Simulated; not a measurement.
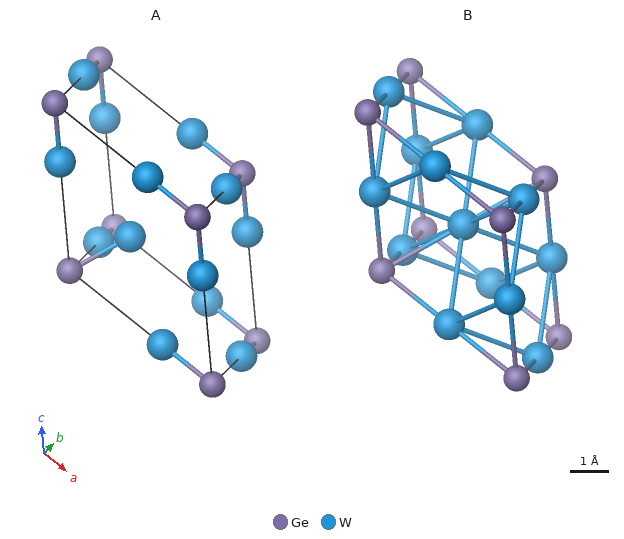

Two geometries of solid GeW4 (a generated structure, set up in I-43m) (coarse preliminary run), drawn at one scale. One is the start of a relaxation, the other its converged end. Style: ball-and-stick. Shown: the cell of the calculation, slightly off an axis.

These are results of an electronic-structure code, DFT PBE, scalar-relativistic, plane waves, PAW, not measurements. Settings: plane-wave cutoff 420 eV; k-point mesh 4 × 4 × 4; occupations gaussian; smearing width 0.1 eV; no spin polarisation; cell and atoms relaxed; force threshold 0.04 eV/Å; at most 70 steps.

Q: Which one is relaxed?

A: Structure B is the relaxed one. The energy falls by 5650 meV per atom in 5 accepted moves (6 points after the start). Largest force component: 15 eV/Å at the start, 0.023 eV/Å at the end. Pressure: 67.61 GPa at the start and 0.19 GPa at the end. The SCF was repeated once at an unchanged geometry on a basis and grid sized afresh for the cell, which shifted the energy by 0.8 meV per atom at most. The largest moves relative to the cell, 0.75 Å, are those of W atoms. Ge stays in place. Cell: a = b = c 5.250 → 4.963 Å (−5.5 %). Volume −15.5 %. Among the contacts that change: W–W 2.997 → 4.055 Å, Ge–W 3.415 → 2.480 Å, Ge–W 1.835 → 2.483 Å, W–W 3.294 → 2.866 Å. New near contacts form, among them: Ge–W (3.41 → 2.48 Å). The space group (tolerance 0.01 Å) goes from I-43m (No. 217) to Im-3m (No. 229).

Time and hardware: the PBE cell relaxation behind this (5 atoms in its input) needed 29 s of wall time on one thread of Arm Neoverse V1, with a peak memory of 0.35 GiB. The command was `dft run input.yaml --threads 1 --pin off --max-ram 2560MiB --backend cpu --events-out ev --progress --plain --runs-dir out`. The host was shared, and the program was a development build.
